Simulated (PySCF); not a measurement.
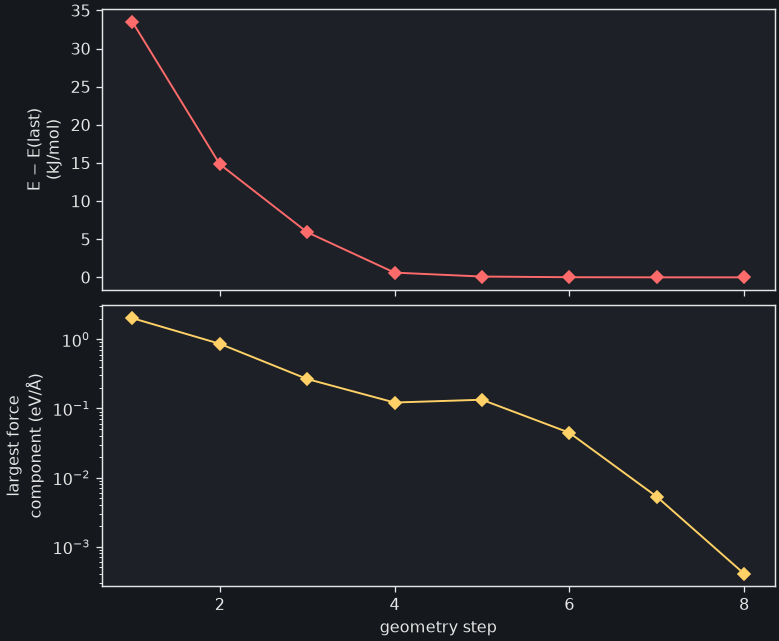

History of a geometry optimisation. The start has point group C2v, which is kept. A held symmetry can leave a saddle point.

WCl2 molecule, multiplicity 5; PySCF, UKS-based PBE0, W def2-SVP with ECP60, Cl def2-SVP; non-relativistic Hamiltonian with scalar-relativistic core potentials; density fitting.

How did the optimisation end?

Answer. The optimisation met its thresholds at geometry 8, counting the start as the first. The energy fell by about 34 kJ/mol from the first step to the last. The largest force component goes from about 2 eV/Å at the start to 4 × 10⁻⁴ eV/Å at the end.

By which step was nine tenths of the energy gained?

Answer. By step 4 of 8.

Cost: the PySCF run behind this (3 atoms in its input) needed 6.6 s on 4 threads (processor not recorded).
